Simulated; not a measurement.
GeH3F: several calculations on one system

### Relaxation

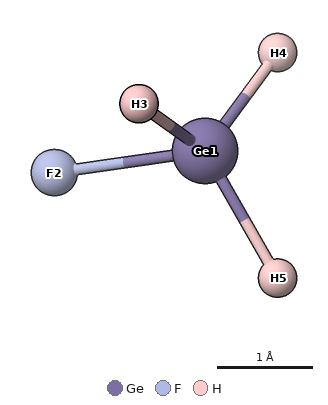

Starting structure of GeH₃F. The picture is a ball-and-stick view, seen at a tilt.

The run was meant to prepare an end point of a later path (reaction) calculation, from a guessed geometry; whether the relaxed structure still is that end point isn't judged here.

Theory: RKS B3LYP-D4/def2-SVP.

The input:
```yaml
crystal:
  periodic: [false, false, false]
  atoms:
    - { symbol: Ge, position_ang: [0.194925, 0.0, 0.050504] }
    - { symbol: F, position_ang: [0.558624, 0.0, 1.716211] }
    - { symbol: H, position_ang: [1.712283, 0.0, -0.129383] }
    - { symbol: H, position_ang: [-0.574916, 1.274928, -0.353116] }
    - { symbol: H, position_ang: [-0.574916, -1.274928, -0.353116] }
basis:
  gaussian: { orbitals: def2-SVP }
hamiltonian:
  xc: b3lyp
  dispersion: d4
relax:
  f_tol: 0.03
  max_steps: 50
```

Run as
```bash
dft run input.yaml --threads 1 --pin off --max-ram 2048MiB --backend cpu --events-out ev --progress --plain --runs-dir out
```

> What does the optimiser find from here?

The atom that moves furthest after the best rigid fit is H3 (0.27 Å). By element the largest moves are H 0.27 Å, F 0.26 Å, Ge 0.08 Å. Among the contacts that change: Ge1–F2 1.705 → 1.751 Å, Ge1–H3 1.528 → 1.539 Å, Ge1–H4 1.543 → 1.539 Å. Bond angles that change, for instance: F2–Ge1–H3 84.4° → 106.7°, H3–Ge1–H4 117.7° → 112.1°, F2–Ge1–H4 111.2° → 106.7°. The energy falls by 39.8 kJ/mol in 4 geometry steps. Largest force component: 2.2 eV/Å at the start, 0.013 eV/Å at the end. Cost: 10 s on 1 thread of AMD EPYC 7R43 64-Core Processor (Zen 3), with other jobs on the host, peak memory 0.13 GiB.

The structure at the end:

```xyz
5

Ge    0.2595    0.0000    0.1007
F     0.3349    0.0000    1.8503
H     1.7136    0.0000   -0.4036
H    -0.4960    1.2769   -0.3081
H    -0.4960   -1.2769   -0.3081
```

The end point in the same view:

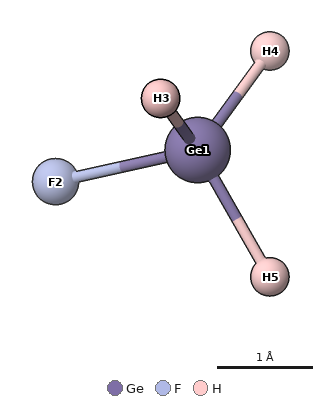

### Relaxation

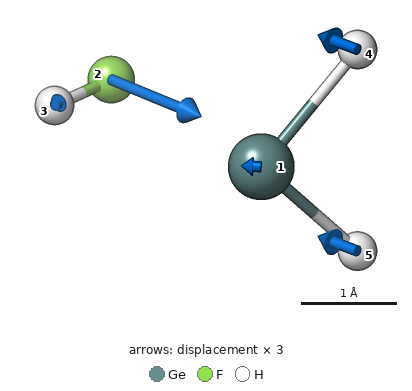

This is a relaxation of GeH3F. The starting structure is drawn; blue arrows show the displacements, 3 times their true length. The two geometries are superimposed by the best rigid fit.

The picture is a ball-and-stick view, seen at a tilt.

The run was meant to prepare an end point of a later path (reaction) calculation, from a guessed geometry; whether the relaxed structure still is that end point isn't judged here.

All numbers below come from an electronic-structure code, RKS B3LYP-D4/def2-SVP. Settings: no spin polarisation; force threshold 0.03 eV/Å; at most 50 steps.

> Which element moves most?

Fluorine: up to 0.47 Å, against 0.20 Å for hydrogen.

> What did the optimiser do to the structure, and how much energy did it gain?

Over 6 geometry steps the energy falls by 12.9 kJ/mol. Largest force component: 0.32 eV/Å at the start, 0.014 eV/Å at the end. The largest move after the best rigid fit is that of F2, 0.47 Å. By element the largest moves are F 0.47 Å, H 0.20 Å, Ge 0.07 Å. Near-neighbour distances that change, for instance: Ge1–F2 2.868 → 2.366 Å, F2–H3 0.927 → 0.932 Å. The run took 13 s on 1 thread of AMD EPYC 7R43 64-Core Processor (Zen 3) (shared host), peak memory 0.13 GiB.

Limits of the set-up: the start holds two separate molecules, 2.8 Å apart at their closest, whose relative position is a soft coordinate.

### Path

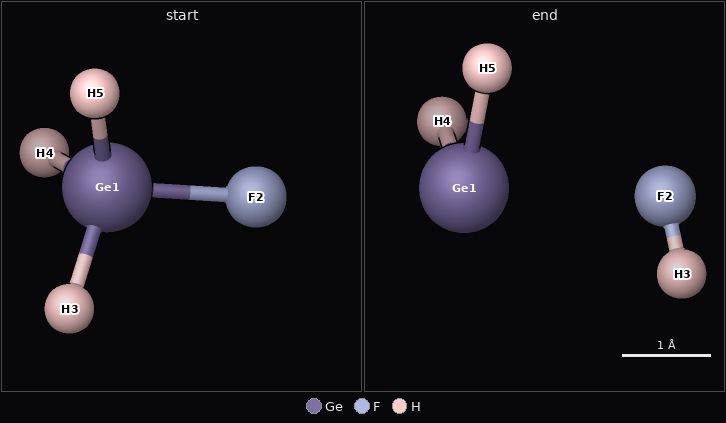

The two relaxed end points of a path for GeH$_{3}$F. The picture is a ball-and-stick view, seen at a tilt.

These are results of RKS B3LYP-D4/def2-SVP, not measurements.

Run with 7 movable images; climbing image; force threshold 0.05 eV/Å; iteration limit 60.

Start:
```xyz
5

Ge    0.2596    0.0000    0.1007
F     0.3314    0.0000    1.8504
H     1.7149    0.0000   -0.4006
H    -0.4950    1.2769   -0.3097
H    -0.4950   -1.2769   -0.3097
```

End:
```xyz
5

Ge   -0.0206    0.0000   -0.7999
F     1.1898    0.0000    1.2327
H     2.0643    0.0000    0.9107
H    -0.9587    1.1483   -0.2062
H    -0.9587   -1.1483   -0.2062
```

**Predict the minimum-energy path and its barrier.**

The energy climbs by 255.1 kJ/mol to image 5 and then falls by 72.4 kJ/mol, so the end point sits at +182.8 kJ/mol. Breaking: Ge1–F2 (1.75 → 2.04 at the top → 2.37 Å), Ge1–H3 (1.54 → 1.64 at the top → 2.70 Å). Forming: F2–H3 (2.64 → 1.27 at the top → 0.93 Å). The band converged in 7 iterations. The largest component of the band force went from 3.8 to 0.011 eV/Å. The climbing image converged on the top of the path. Its vibrational analysis gives one imaginary mode (1297i cm⁻¹), as a transition state must have.

Energies of the converged images:

```tsv
image	path (Å)	E (kJ/mol)
0	0.00	0.0
1	0.26	11.6
2	0.52	51.9
3	0.78	125.7
4	1.05	213.0
5	1.31	255.1
6	1.64	209.7
7	1.96	187.6
8	2.29	182.8
```

The geometry at the top of the path:

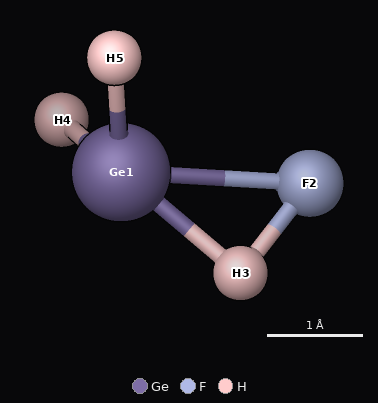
